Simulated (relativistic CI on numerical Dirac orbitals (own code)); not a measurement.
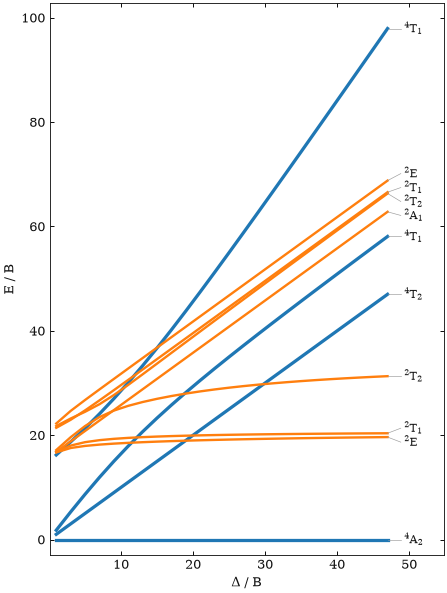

Term energies above the ground term against the cubic field splitting, with B = 770 cm⁻¹, C = 3,030 cm⁻¹. Parametric ligand-field model of a d shell (Racah B and C, crystal field, no spin-orbit coupling), computed by exact diagonalisation. Parity subscripts are left off.

For which dⁿ configuration and site is this Tanabe–Sugano diagram drawn?

Answer. d³ in an octahedral field (d⁷ in a tetrahedral field gives the same diagram). The ground term is ⁴A₂ over the whole range. At Δ/B = 29.0 the lowest spin-allowed transitions from ⁴A₂ go to ⁴T₂ at 22,300 cm⁻¹ (448 nm), ⁴T₁ at 30,300 cm⁻¹ (330 nm) and ⁴T₁ at 48,200 cm⁻¹ (207 nm).
